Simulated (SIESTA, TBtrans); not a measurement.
# 4 layers of LiF(001) between Fe(100) leads (relaxed at zero bias, lead layers held): electron transport, part 4 of 5

Aim: how much does the transmission of 4 layers of LiF(001) between Fe(100) leads (relaxed at zero bias, lead layers held) hang on the level of theory, and what does each level cost? The current runs along the third cell vector; the first and last atoms are layers of the leads.

SIESTA 5.4.2 and TBtrans 5.4.2; PBE, numerical atomic orbitals (DZP), PseudoDojo norm-conserving files converted to PSML; other levels are named step by step (the session's first sound run).

So far. Step 3 (The electrode): SIESTA lists orbital radii in bohr. The longest on the lead's atoms, 6.58 bohr, is 3.48 Å, so two such orbitals overlap up to 6.96 Å; the nearest atoms of layers two apart are 10.11 Å apart. The projectors of the pseudopotentials let the Hamiltonian reach a little farther than the overlap. Step 4 (Self-consistent junction, 0 V, case PBE, DZP, periodic): This run is periodic; the leads' self-energies come in only at the next step.

**5. T(E) at 0 V, case PBE, DZP, periodic**

This step: PBE, numerical atomic orbitals (DZP), PseudoDojo norm-conserving files converted to PSML; Hamiltonian of the periodic cell between leads' self-energies (TBtrans 5.4.2).

T(E) comes from the Green function of the saved Hamiltonian with both leads attached, energy by energy.

File TBT.fdf:

```
TS.Voltage 0 eV
TBT.HS DEV.TSHS
%block TBT.k
  18 0 0 0.0
  0 18 0 0.0
  0 0 1 0.0
%endblock TBT.k
%block TBT.Contour.line
  from -1.02 eV to 1.02 eV
  delta 0.04 eV
  method mid-rule
%endblock TBT.Contour.line
TBT.T.Bulk true
TBT.DOS.Gf true
TBT.T.Eig 0
TBT.Elecs.Eta 0.0001 eV
%include DEV.fdf
```

Run with:

```console
OMP_NUM_THREADS=1 mpirun -n 4 tbtrans TBT.fdf > periodic.tbt0.out
```

The program printed:

```text
[set-up: chosen lines alone; mixer, timer, moment and ruler lines and repeats of a warning are left out throughout]
                           *  WELCOME TO TBtrans  *
reinit: Reading from file TBT.fdf
reinit: System Label: DEV
tbt: Number of transport k-points = 164
tbt: Electronic temperature (reference)             =  300.0000 K
tbt: No applied bias
tbt:           >> Electrodes <<
tbt: >> Left
tbt:   Chemical shift                               =    0.000000 eV
tbt:   Electronic temperature                       =  300.000000 K
tbt:   Electrode self-energy imaginary Eta          =  0.1000E-03 eV
tbt: >> Right
tbt:   Chemical shift                               =    0.000000 eV
tbt:   Electronic temperature                       =  300.000000 K
tbt:   Electrode self-energy imaginary Eta          =  0.1000E-03 eV
ts:              >> TBtrans contour <<
 Left principal cell is perfect!
 Right principal cell is perfect!
Region (12): [A]-device
  [ 7 -- 18 ]
  [ 1 -- 6 ]
  [ 19 -- 24 ]
  [ 14 -- 18 ]
Region (3): [TRI] device region
tbt: [memory] sum of electrode and sparse: 10.068 MB
tbt: Estimated file size of DEV.TBT_UP.nc: 12.231 MB
[...]
Currents (ensure entire Fermi function window):
Left -> Right, V [V] / I [A]:  0.00000     V /  0.00000     A
Left -> Right, V [V] / P [W]:  0.00000     V /  0.00000     W
[...]
tbt: Estimated file size of DEV.TBT_DN.nc: 12.231 MB
[...]
Currents (ensure entire Fermi function window):
Left -> Right, V [V] / I [A]:  0.00000     V /  0.00000     A
Left -> Right, V [V] / P [W]:  0.00000     V /  0.00000     W
```

Elapsed: 8.5 min, on 4 MPI ranks of Arm Neoverse V2, shared host; peak memory 0.3 GiB.

This step gave:

```yaml
transmission_of_spin_up: 9.54e-6
transmission_of_spin_down: 8.25e-6
open_channels_spin_up: 1.942
open_channels_spin_down: 0.8695
conductance: 3.81e-5 G₀
conductance_per_area: 3.69e10 S/m²
```

Each spin. Table of transmission by energy, zero at the Fermi level:

| energy (eV) | up | down |
| --- | --- | --- |
| -1.000 | 6.7e-6 | 9.0e-4 |
| -0.920 | 7.1e-6 | 1.4e-4 |
| -0.800 | 8.3e-6 | 1.5e-4 |
| -0.720 | 9.5e-6 | 1.6e-4 |
| -0.680 | 9.8e-6 | 3.4e-4 |
| -0.600 | 9.0e-6 | 1.4e-4 |
| -0.560 | 6.5e-4 | 9.6e-5 |
| -0.520 | 9.2e-6 | 7.1e-5 |
| -0.400 | 8.6e-6 | 3.5e-5 |
| -0.320 | 9.8e-6 | 2.4e-5 |
| -0.200 | 9.0e-6 | 1.1e-5 |
| -0.120 | 9.3e-6 | 7.4e-6 |
| 0.000 | 9.5e-6 | 8.3e-6 |
| 0.040 | 9.8e-6 | 3.6e-4 |
| 0.120 | 1.0e-5 | 1.6e-6 |
| 0.200 | 1.1e-5 | 7.8e-7 |
| 0.320 | 1.2e-5 | 8.0e-7 |
| 0.400 | 1.3e-5 | 1.1e-6 |
| 0.480 | 1.4e-5 | 1.5e-6 |
| 0.600 | 1.6e-5 | 3.4e-6 |
| 0.720 | 1.9e-5 | 3.3e-6 |
| 0.800 | 2.2e-5 | 6.6e-6 |
| 0.880 | 1.8e-5 | 7.2e-6 |
| 1.000 | 2.1e-5 | 1.4e-5 |

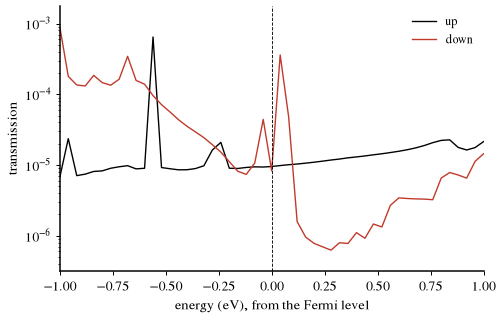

Transmission, plotted against energy.

At the mean Fermi level; k in fractions of b1, b2. Transmission by k, spin up, the first 40 of 164 rows:

| k1 | k2 | weight | t |
| --- | --- | --- | --- |
| -0.4444 | 0 | 0.006173 | 2.95e-5 |
| -0.3889 | 0 | 0.006173 | 3.67e-6 |
| -0.3333 | 0 | 0.006173 | 4.46e-6 |
| -0.2778 | 0 | 0.006173 | 3.17e-5 |
| -0.2222 | 0 | 0.006173 | 5.84e-5 |
| -0.1667 | 0 | 0.006173 | 4.95e-5 |
| -0.1111 | 0 | 0.006173 | 7.91e-6 |
| -0.05556 | 0 | 0.006173 | 6.75e-6 |
| 0 | 0 | 0.003086 | 2.37e-5 |
| 0.5 | 0 | 0.003086 | 5.60e-10 |
| -0.4444 | 0.05556 | 0.006173 | 1.98e-5 |
| -0.3889 | 0.05556 | 0.006173 | 5.28e-6 |
| -0.3333 | 0.05556 | 0.006173 | 2.93e-6 |
| -0.2778 | 0.05556 | 0.006173 | 2.32e-5 |
| -0.2222 | 0.05556 | 0.006173 | 4.67e-5 |
| -0.1667 | 0.05556 | 0.006173 | 4.88e-5 |
| -0.1111 | 0.05556 | 0.006173 | 1.58e-5 |
| -0.05556 | 0.05556 | 0.006173 | 4.11e-7 |
| 0 | 0.05556 | 0.006173 | 6.75e-6 |
| 0.05556 | 0.05556 | 0.006173 | 4.11e-7 |
| 0.1111 | 0.05556 | 0.006173 | 1.58e-5 |
| 0.1667 | 0.05556 | 0.006173 | 4.88e-5 |
| 0.2222 | 0.05556 | 0.006173 | 4.67e-5 |
| 0.2778 | 0.05556 | 0.006173 | 2.32e-5 |
| 0.3333 | 0.05556 | 0.006173 | 2.93e-6 |
| 0.3889 | 0.05556 | 0.006173 | 5.28e-6 |
| 0.4444 | 0.05556 | 0.006173 | 1.98e-5 |
| 0.5 | 0.05556 | 0.006173 | 4.80e-13 |
| -0.4444 | 0.1111 | 0.006173 | 4.93e-6 |
| -0.3889 | 0.1111 | 0.006173 | 3.02e-6 |
| -0.3333 | 0.1111 | 0.006173 | 2.46e-8 |
| -0.2778 | 0.1111 | 0.006173 | 6.81e-6 |
| -0.2222 | 0.1111 | 0.006173 | 2.23e-5 |
| -0.1667 | 0.1111 | 0.006173 | 3.74e-5 |
| -0.1111 | 0.1111 | 0.006173 | 3.44e-5 |
| -0.05556 | 0.1111 | 0.006173 | 1.58e-5 |
| 0 | 0.1111 | 0.006173 | 7.91e-6 |
| 0.05556 | 0.1111 | 0.006173 | 1.58e-5 |
| 0.1111 | 0.1111 | 0.006173 | 3.44e-5 |
| 0.1667 | 0.1111 | 0.006173 | 3.74e-5 |

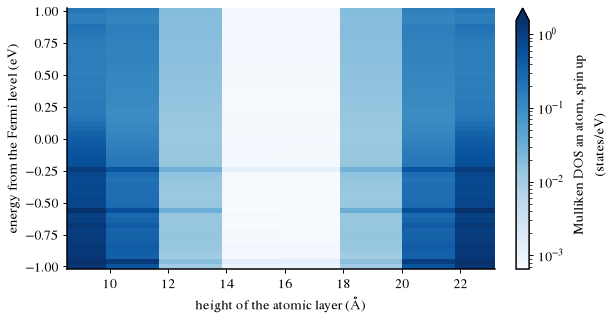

Mulliken DOS an atom, spin up over height of the atomic layer and energy from the Fermi level.

At the mean Fermi level; k in fractions of b1, b2. Transmission by k, spin down, the first 40 of 164 rows:

| k1 | k2 | weight | t |
| --- | --- | --- | --- |
| -0.4444 | 0 | 0.006173 | 2.10e-5 |
| -0.3889 | 0 | 0.006173 | 7.79e-10 |
| -0.3333 | 0 | 0.006173 | 3.19e-10 |
| -0.2778 | 0 | 0.006173 | 1.53e-10 |
| -0.2222 | 0 | 0.006173 | 6.07e-9 |
| -0.1667 | 0 | 0.006173 | 3.91e-9 |
| -0.1111 | 0 | 0.006173 | 1.43e-8 |
| -0.05556 | 0 | 0.006173 | 3.67e-8 |
| 0 | 0 | 0.003086 | 1.14e-7 |
| 0.5 | 0 | 0.003086 | 1.33e-5 |
| -0.4444 | 0.05556 | 0.006173 | 5.96e-5 |
| -0.3889 | 0.05556 | 0.006173 | 2.16e-5 |
| -0.3333 | 0.05556 | 0.006173 | 5.42e-5 |
| -0.2778 | 0.05556 | 0.006173 | 1.64e-5 |
| -0.2222 | 0.05556 | 0.006173 | 3.70e-6 |
| -0.1667 | 0.05556 | 0.006173 | 5.34e-6 |
| -0.1111 | 0.05556 | 0.006173 | 8.47e-6 |
| -0.05556 | 0.05556 | 0.006173 | 2.72e-6 |
| 0 | 0.05556 | 0.006173 | 3.67e-8 |
| 0.05556 | 0.05556 | 0.006173 | 2.72e-6 |
| 0.1111 | 0.05556 | 0.006173 | 8.47e-6 |
| 0.1667 | 0.05556 | 0.006173 | 5.34e-6 |
| 0.2222 | 0.05556 | 0.006173 | 3.70e-6 |
| 0.2778 | 0.05556 | 0.006173 | 1.64e-5 |
| 0.3333 | 0.05556 | 0.006173 | 5.42e-5 |
| 0.3889 | 0.05556 | 0.006173 | 2.16e-5 |
| 0.4444 | 0.05556 | 0.006173 | 5.96e-5 |
| 0.5 | 0.05556 | 0.006173 | 2.10e-5 |
| -0.4444 | 0.1111 | 0.006173 | 1.79e-11 |
| -0.3889 | 0.1111 | 0.006173 | 1.82e-5 |
| -0.3333 | 0.1111 | 0.006173 | 4.70e-5 |
| -0.2778 | 0.1111 | 0.006173 | 4.46e-6 |
| -0.2222 | 0.1111 | 0.006173 | 1.56e-6 |
| -0.1667 | 0.1111 | 0.006173 | 2.92e-5 |
| -0.1111 | 0.1111 | 0.006173 | 5.46e-5 |
| -0.05556 | 0.1111 | 0.006173 | 8.47e-6 |
| 0 | 0.1111 | 0.006173 | 1.43e-8 |
| 0.05556 | 0.1111 | 0.006173 | 8.47e-6 |
| 0.1111 | 0.1111 | 0.006173 | 5.46e-5 |
| 0.1667 | 0.1111 | 0.006173 | 2.92e-5 |

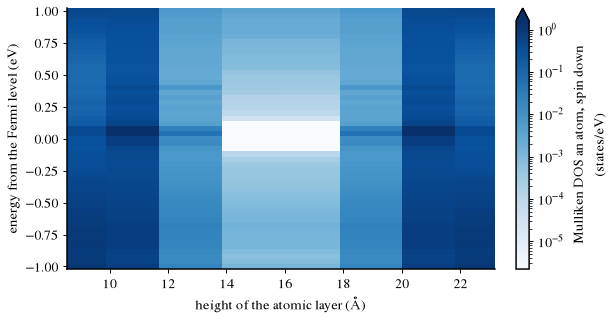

Mulliken DOS an atom, spin down over height of the atomic layer and energy from the Fermi level.

Each spin. The open channels of the lead by energy, zero at the Fermi level:

| energy (eV) | up | down |
| --- | --- | --- |
| -1.000 | 2.67 | 2.23 |
| -0.800 | 2.56 | 2.68 |
| -0.600 | 2.30 | 2.44 |
| -0.400 | 2.23 | 1.88 |
| -0.200 | 2.20 | 1.12 |
| 0.000 | 1.94 | 0.870 |
| 0.200 | 1.28 | 0.758 |
| 0.400 | 0.978 | 0.845 |
| 0.600 | 1.10 | 1.01 |
| 0.800 | 1.10 | 1.23 |
| 1.000 | 1.13 | 1.90 |

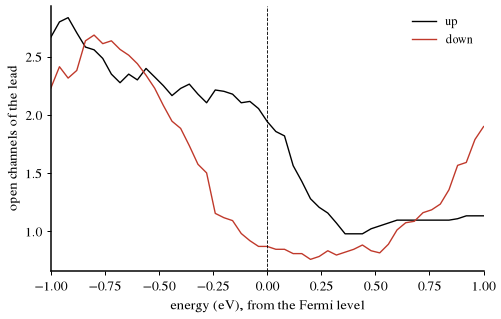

Open channels of the lead, plotted against energy.

The density of states has structure finer than the step of the table below, so its rows give means over 0.2 eV, whole bins alone (the curve runs from -1 to 1 eV). Peaks (eV: height): up -0.96: 6.45, -0.56: 4.40, -0.24: 3.39; down 0.04: 5.47.

Each spin; device region. Density of states against energy, zero at the Fermi level; means over each step; values in states/eV:

| energy (eV) | up | down |
| --- | --- | --- |
| -0.8 | 2.98 | 3.49 |
| -0.6 | 2.96 | 3.08 |
| -0.4 | 2.04 | 2.26 |
| -0.2 | 2.03 | 1.65 |
| 0.0 | 1.09 | 3.03 |
| 0.2 | 0.643 | 1.26 |
| 0.4 | 0.602 | 0.874 |
| 0.6 | 0.635 | 0.782 |
| 0.8 | 0.714 | 1.10 |

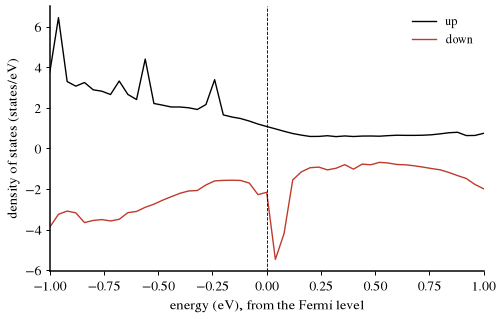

Density of states, plotted against energy. Down spins are drawn negative.

The conductance is 3.8e-5 G0. That is a thermal mean; T at the Fermi level itself gives 8.9e-6 G0, and T(E) is not smooth near it. One point of the energy grid, at +0.04 eV, carries about 77 % of the thermally weighted sum, so the grid doesn't resolve T(E) there and the value is uncertain. By hand: With G0 = 2e²/h = 77.48 µS, G = 3.8e-5 × 77.48 µS = 0.00295 µS, a resistance of 338 MΩ a cell. Per area that is a resistance of 27.1 Ω µm². The largest transmission for spin up lies at k = (-0.22, 0.00), 5.8e-5. The largest transmission for spin down lies at k = (-0.44, 0.06), 6.0e-5.

**6. Self-consistent junction, 0 V, case basis SZP**

This step: PBE, numerical atomic orbitals (SZP), PseudoDojo norm-conserving files converted to PSML; periodic run of the junction (SIESTA 5.4.2).

Changed here: basis SZP. A smaller basis is cheaper as a rule and a larger one more complete; the conductance shows what that is worth. The electrode was run again at this level first.

File DEV.fdf:

```
SystemLabel DEV
NumberOfAtoms 24
NumberOfSpecies 3
%block ChemicalSpeciesLabel
  1 26 Fe
  2 9 F
  3 3 Li
%endblock ChemicalSpeciesLabel
LatticeConstant 1.0 Ang
%block LatticeVectors
  2.830000 0.000000 0.000000
  0.000000 2.830000 0.000000
  0.000000 0.000000 31.715000
%endblock LatticeVectors
AtomicCoordinatesFormat Ang
%block AtomicCoordinatesAndAtomicSpecies
  0.000000 0.000000 0.707500 1
  1.415000 1.415000 2.122500 1
  0.000000 0.000000 3.537500 1
  1.415000 1.415000 4.952500 1
  0.000000 0.000000 6.367500 1
  1.415000 1.415000 7.782500 1
  0.000000 -0.000000 9.214187 1
  1.415000 1.415000 10.567949 1
  1.415000 1.415000 12.847763 2
  0.000000 0.000000 12.795504 3
  0.000000 0.000000 14.843518 2
  1.415000 1.415000 14.847276 3
  1.415000 1.415000 16.871431 2
  0.000000 0.000000 16.867792 3
  0.000000 0.000000 18.867195 2
  1.415000 1.415000 18.919519 3
  0.000000 0.000000 21.147017 1
  1.415000 1.415000 22.500883 1
  0.000000 0.000000 23.932500 1
  1.415000 1.415000 25.347500 1
  0.000000 0.000000 26.762500 1
  1.415000 1.415000 28.177500 1
  0.000000 0.000000 29.592500 1
  1.415000 1.415000 31.007500 1
%endblock AtomicCoordinatesAndAtomicSpecies
%block DM.InitSpin
  1 2.50
  2 2.50
  3 2.50
  4 2.50
  5 2.50
  6 2.50
  7 2.50
  8 2.50
  17 2.50
  18 2.50
  19 2.50
  20 2.50
  21 2.50
  22 2.50
  23 2.50
  24 2.50
%endblock DM.InitSpin
XC.Functional GGA
XC.Authors PBE
PAO.BasisSize SZP
PAO.EnergyShift 0.01 Ry
PAO.SplitNorm 0.15
Mesh.Cutoff 300 Ry
ElectronicTemperature 300 K
Spin polarized
MaxSCFIterations 200
SCF.MustConverge true
SCF.DM.Tolerance 0.0001
SCF.H.Tolerance 0.001 eV
SCF.Mixer.Method Pulay
SCF.Mixer.Weight 0.05
SCF.Mixer.History 10
WriteMullikenPop 1
PAO.Polarization.NonPerturbative true
%block kgrid.MonkhorstPack
  10 0 0 0.0
  0 10 0 0.0
  0 0 2 0.0
%endblock kgrid.MonkhorstPack
%block TS.Elecs
  Left
  Right
%endblock TS.Elecs
%block TS.Elec.Left
  HS ELEC.TSHS
  DM-init bulk
  chemical-potential Left
  semi-inf-direction -A3
  electrode-position 1
  bulk true
  Eta 0.0001 eV
  Out-of-core true
  tbt.Out-of-core false
%endblock TS.Elec.Left
%block TS.Elec.Right
  HS ELEC.TSHS
  DM-init bulk
  chemical-potential Right
  semi-inf-direction +A3
  electrode-position end -1
  bulk true
  Eta 0.0001 eV
  Out-of-core true
  tbt.Out-of-core false
%endblock TS.Elec.Right
%block TS.ChemPots
  Left
  Right
%endblock TS.ChemPots
%block TS.ChemPot.Left
  mu V/2
  contour.eq
    begin
      C-Left
      T-Left
    end
%endblock TS.ChemPot.Left
%block TS.Contour.C-Left
  part circle
  from -110.0 eV + V/2 to -10 kT + V/2
  points 40
  method g-legendre
%endblock TS.Contour.C-Left
%block TS.Contour.T-Left
  part tail
  from prev to inf
  points 10
  method g-fermi
%endblock TS.Contour.T-Left
%block TS.ChemPot.Right
  mu -V/2
  contour.eq
    begin
      C-Right
      T-Right
    end
%endblock TS.ChemPot.Right
%block TS.Contour.C-Right
  part circle
  from -110.0 eV - V/2 to -10 kT - V/2
  points 40
  method g-legendre
%endblock TS.Contour.C-Right
%block TS.Contour.T-Right
  part tail
  from prev to inf
  points 10
  method g-fermi
%endblock TS.Contour.T-Right
TS.Elecs.Neglect.Principal true
TS.Contours.Eq.Pole 2.5 eV
%block TS.Contours.nEq
  neq
%endblock TS.Contours.nEq
%block TS.Contour.nEq.neq
  part line
  from -|V|/2 - 5 kT to |V|/2 + 5 kT
  delta 0.02 eV
  method mid-rule
%endblock TS.Contour.nEq.neq
Diag.ParallelOverK true
SaveElectrostaticPotential true
DM.UseSaveDM true
SolutionMethod diagon
TS.HS.Save true
```

Run with:

```console
OMP_NUM_THREADS=1 mpirun -n 4 siesta DEV.fdf > szp.scf0.out
```

The program printed:

```text
[...]
initatomlists: Number of atoms, orbitals, and projectors:     24   264   372
siesta: k-grid: Number of k-points = 116
Attempting to read DM from file... Failed...
InitMesh: MESH = 30 x 30 x 360 = 324000
[...]
iscf     Eharris(eV)        E_KS(eV)     FreeEng(eV)     dDmax    Ef(eV) dHmax(eV)
[...]
scf:   55   -58022.671002   -58022.670996   -58022.708191  0.000217 -4.684735  0.002106
   scf:   56   -58022.670996   -58022.670996   -58022.708191  0.000040 -4.684862  0.001259
   scf:   57   -58022.670997   -58022.670997   -58022.708191  0.000018 -4.684866  0.001073
   scf:   58   -58022.670998   -58022.670997   -58022.708191  0.000019 -4.684894  0.000929
[...]
SCF Convergence by DM+H criterion
max |DM_out - DM_in|         :     0.0000191468
max |H_out - H_in|      (eV) :     0.0009292401
SCF cycle converged after 58 iterations
siesta:         Total =  -58022.670997
siesta:         Fermi =      -4.684894
Job completed
```

Elapsed: 4.9 min, on 4 MPI ranks; peak memory 1.1 GiB.

This step gave:

```
free energy  : -58022.7082 eV
Fermi energy : -4.685 eV
orbitals     : 264
```

Mulliken moment by atom:

| atom | Mulliken moment (μB) |
| --- | --- |
| Fe1 | 2.12 |
| Fe2 | 2.14 |
| Fe3 | 2.17 |
| Fe4 | 2.17 |
| Fe5 | 2.15 |
| Fe6 | 2.35 |
| Fe7 | 2.27 |
| Fe8 | 3.16 |
| F9 | 0.03 |
| Li10 | -0.04 |
| F11 | 0.00 |
| Li12 | 0.01 |
| F13 | 0.00 |
| Li14 | 0.01 |
| F15 | 0.03 |
| Li16 | -0.04 |
| Fe17 | 3.16 |
| Fe18 | 2.27 |
| Fe19 | 2.35 |
| Fe20 | 2.15 |
| Fe21 | 2.17 |
| Fe22 | 2.17 |
| Fe23 | 2.14 |
| Fe24 | 2.12 |

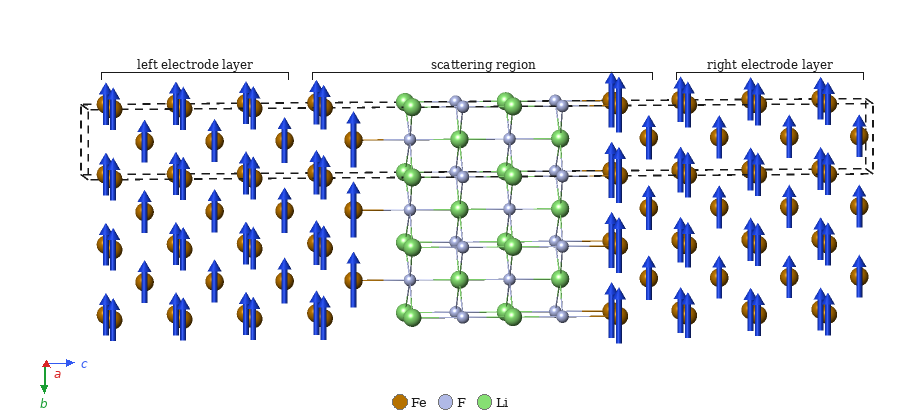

Mulliken moment as arrows, the longest 3.16 μB. Up and down stand for the sign. Arrows give size and sign along the axis of quantisation, drawn up and down the page. 1×3×1 cells are drawn. Some periodic images of atoms are drawn too.

The largest force on an atom between the electrode layers is 0.41 eV/Å.

(Continued in part 5 of 5.)

[Logs are printed without paths, hosts, clocks, repeated set-up lines and the standing remarks that a program may print on its own settings, such as how far it seeks lower states.]

[Hosts, paths, dates, database ids (printed as entryN), source tags and the programs' standing remarks are cut or masked in the printed files.]

[The hand estimate by Mott's formula is printed only where it lies within 25 % of the full integral.]
